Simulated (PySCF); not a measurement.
C₄H₉P

```yaml
atoms:
  - { symbol: C, position_ang: [-1.1987, -1.1007, -0.3367] }
  - { symbol: C, position_ang: [-0.8178, 0.1695, 0.4279] }
  - { symbol: C, position_ang: [0.5041, 0.6991, -0.0448] }
  - { symbol: C, position_ang: [0.4504, 1.6753, -1.1757] }
  - { symbol: P, position_ang: [1.9934, 0.2201, 0.5724] }
  - { symbol: H, position_ang: [-2.1606, -1.4745, 0.0062] }
  - { symbol: H, position_ang: [-0.4477, -1.8728, -0.1802] }
  - { symbol: H, position_ang: [-1.2651, -0.9005, -1.4036] }
  - { symbol: H, position_ang: [-1.5912, 0.9266, 0.2760] }
  - { symbol: H, position_ang: [-0.7739, -0.0641, 1.4946] }
  - { symbol: H, position_ang: [-0.0914, 2.5743, -0.8757] }
  - { symbol: H, position_ang: [-0.0794, 1.2436, -2.0263] }
  - { symbol: H, position_ang: [1.4499, 1.9622, -1.4970] }
  - { symbol: H, position_ang: [1.4859, -0.6537, 1.5461] }
```

Geometry: GFN2-xTB, dihedral held.

All numbers below come from PBE0/pcSseg-1, SCF density, gas phase, non-relativistic in PySCF 2.14.0.

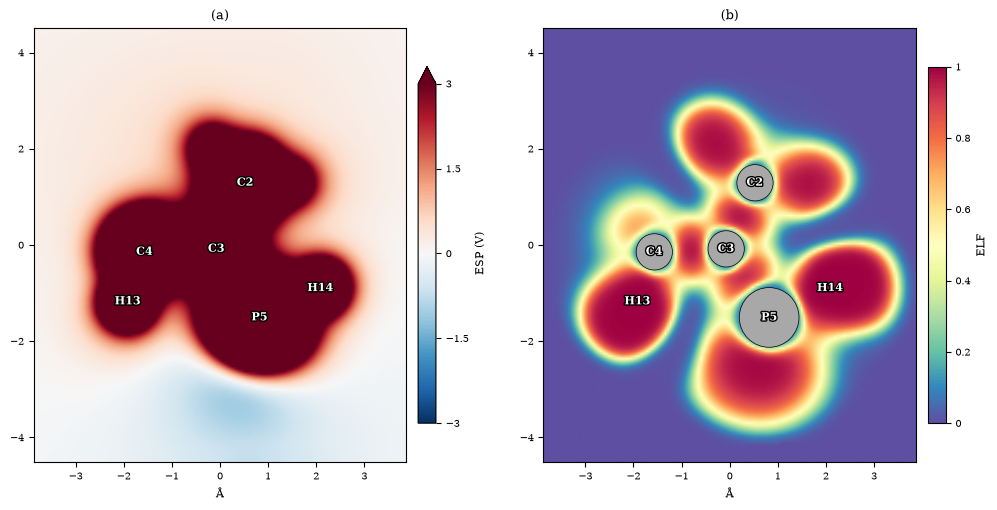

Figure 1. (a) electrostatic potential; (b) electron localisation function on the plane of atoms C4, C3 and P5. Grey discs cover the atomic cores in the ELF map.

**Interpret the plot.**

The plane passes through C, P and H nuclei. C–C (1.49 Å): the ELF peaks at about 0.95 between the atoms: localised, covalent bonding. C–P (1.68 Å): the ELF peaks at about 0.90 between the atoms, as expected for localised, covalent bonding. C–H (1.09 Å): the ELF climbs to about 1 towards the hydrogen, as it does in any bond to H; a covalent bond by its length. P–H (1.40 Å): the ELF climbs to about 1 towards the hydrogen. The ELF also peaks beside P5, away from the bonds: lone-pair regions. In this plane, outside the dense part of the molecule, the potential is most negative (−1.0 V) near P5.

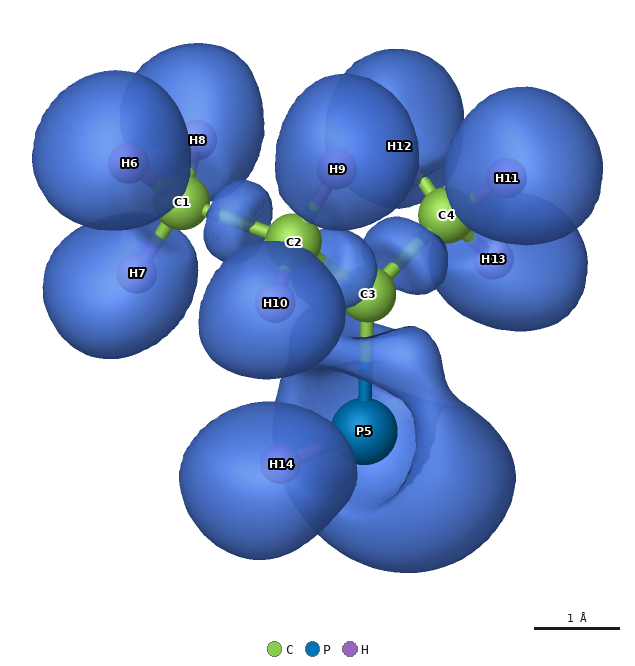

Figure 2. Isosurface of the ELF at 0.75 (blue), seen at an oblique angle. Core shells and regions of very low density are left out.

**Describe the localisation domains.**

The surface consists of three regions between bonded C–C atoms (shared pairs), nine regions around hydrogen nuclei and one region on P in which the atom's valence shell and bonds are merged.

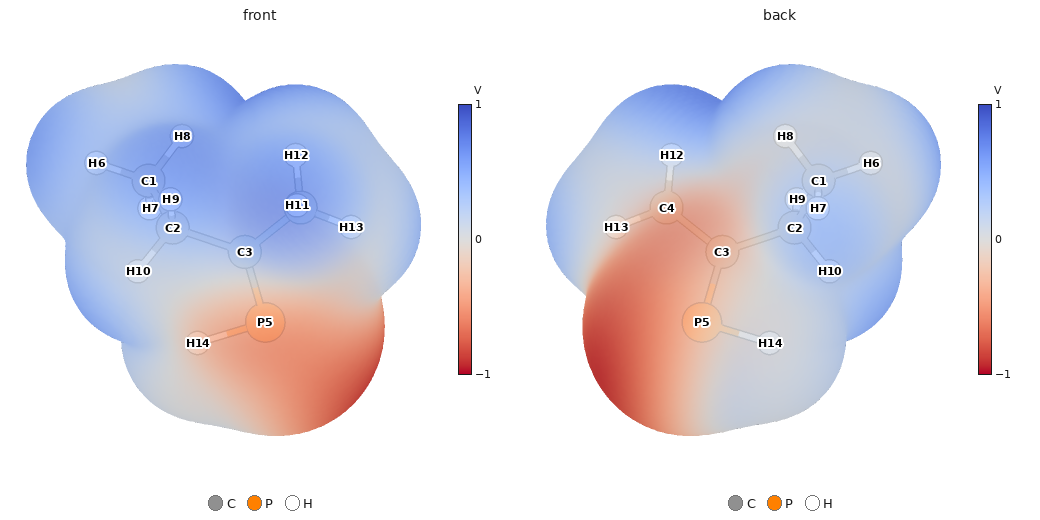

Figure 3. The electrostatic potential painted on the density surface at 0.001 e/bohr³, seen from the front and from behind; the colour scale runs from red (negative) to blue (positive).

**Where is the surface potential most negative and most positive?**

The most negative region (about −0.9 V) lies over P5, the most positive (about +0.7 V) over H8 and H12.

**What dipole moment does the calculation give?**

Its dipole moment is 1.99 D.

Run time: the PBE0/pcSseg-1 NMR shielding run behind this (14 atoms in its input) took 18 s on one thread of Intel Xeon Platinum 8375C, with a peak memory of 0.67 GiB. The host was shared with other jobs.
